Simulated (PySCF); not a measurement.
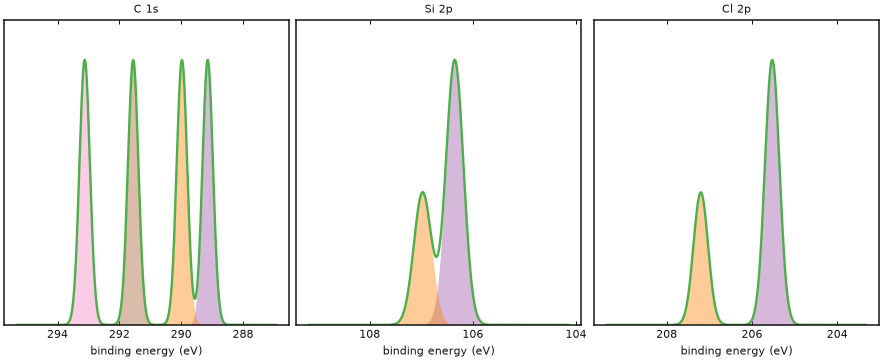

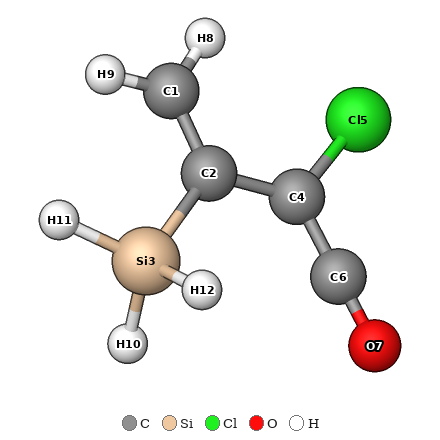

Simulated XPS of C₄H₅ClOSi, SMILES C=C([SiH3])C(Cl)=C=O. Vertical core-electron binding energies by ΔSCF (PBE, pcX-2 on the ionised atom, pcseg-1 elsewhere, spin-free X2C; PySCF 2.14.0, at a PBE0-D3(BJ)/def2-SVP geometry (no frequency check)), gas phase, against the vacuum level. One atom of each kind was ionised; within a panel, areas follow the number of like atoms and 2j + 1 (2p levels are split by first-order spin-orbit coupling, an approximation), each panel is scaled alone, Gaussians of 0.4 eV full width. Only the regions named are shown.

Which atoms give which peak?

| level | atoms | binding energy (eV) |
| --- | --- | --- |
| C 1s | C6 | 293.1 |
| C 1s | C4 | 291.6 |
| C 1s | C2 | 290.0 |
| C 1s | C1 | 289.1 |
| Si 2p1/2 | Si3 | 107.0 |
| Si 2p3/2 | Si3 | 106.4 |
| Cl 2p1/2 | Cl5 | 207.2 |
| Cl 2p3/2 | Cl5 | 205.5 |

How large is the chemical shift across the C 1s region?

4.0 eV, from C1 at 289.1 eV to C6 at 293.1 eV.

Note: one conformer of a flexible molecule.

Timing: the PySCF run behind this (12 atoms in its input) took 48 s (wall time) on one thread of Arm Neoverse V1, with a peak memory of 0.63 GiB. The host was shared with other jobs.
